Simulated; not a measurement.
# The potential across eight layers of BaO(001)

A slab of eight layers of BaO(001) between vacuum on both sides (LDA, 8 × 8 k-points in the plane). The curve is the electrostatic potential energy of an electron, averaged over planes parallel to the surface; zero is the valence edge.

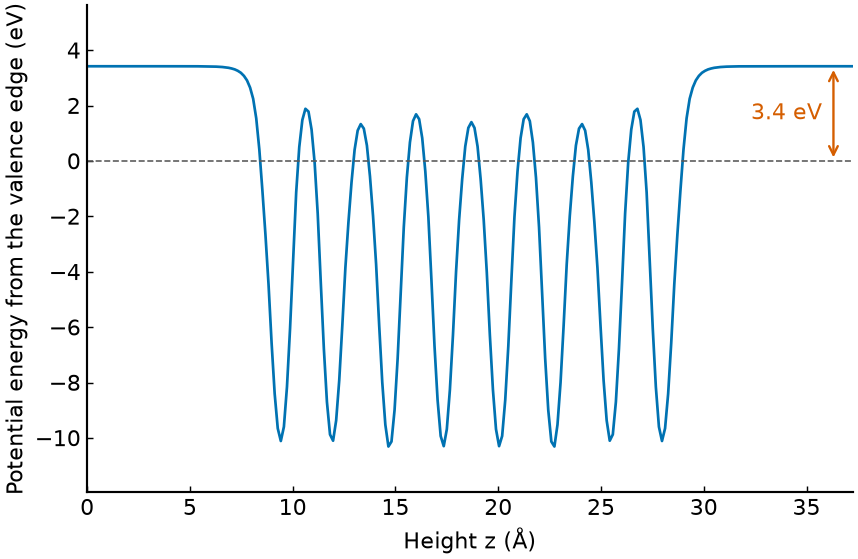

Away from the slab the potential is flat, and its height above the valence edge is the ionisation energy: 3.4 eV on both faces. Near the atoms the curve depends on how their cores are smoothed; only its flat parts count here. LDA puts the valence edge too high as a rule, so measured ionisation energies tend to be larger.

Unless a measurement is named, the values are calculated.

Run time: 41 s on 4 threads of Arm Neoverse V1, shared host (SCF and DOS, LDA, BaO, 16 atoms, k-mesh 8×8×1, cutoff 420 eV).
